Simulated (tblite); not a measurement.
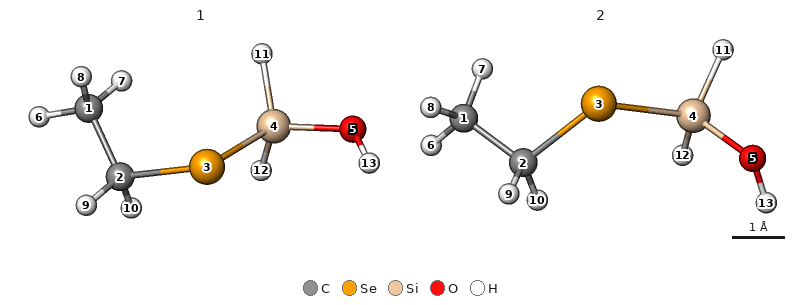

Two geometries of C2H8OSeSi, drawn at one scale. One is the start of a relaxation, the other its converged end. A ball-and-stick model, seen at a tilt.

Theory: tblite 0.8.0, GFN2-xTB geometry optimisation, gas phase. 

### Which of the two is the end point?

Structure 1 is the relaxed one. Se3 moves most after the best rigid fit: 1.31 Å. By element the largest moves are Se 1.31 Å, H 1.20 Å, O 0.74 Å, C 0.53 Å, Si 0.44 Å. Near-neighbour distances that change, for instance: Si4–O5 1.719 → 1.615 Å, C2–H9 1.129 → 1.091 Å, C1–H8 1.125 → 1.088 Å, C2–Se3 1.942 → 1.975 Å. Bond angles that change, for instance: C2–Se3–Si4 113.7° → 98.4°, Si4–O5–H13 113.9° → 122.4°, Se3–Si4–H12 114.1° → 106.8°. Among other motions, groups turn about Si4–O5 by about 85°, Se3–Si4 by about 60°, C2–Se3 by about 45°. After 145 geometry steps the energy has fallen by 66.8 kJ/mol.

Timing: the GFN2-xTB geometry optimisation behind this (13 atoms in its input) needed 3.1 s on one thread of Intel Xeon at 2.5 GHz, with a peak memory of 0.18 GiB. The host was shared with other jobs, which can slow a run.
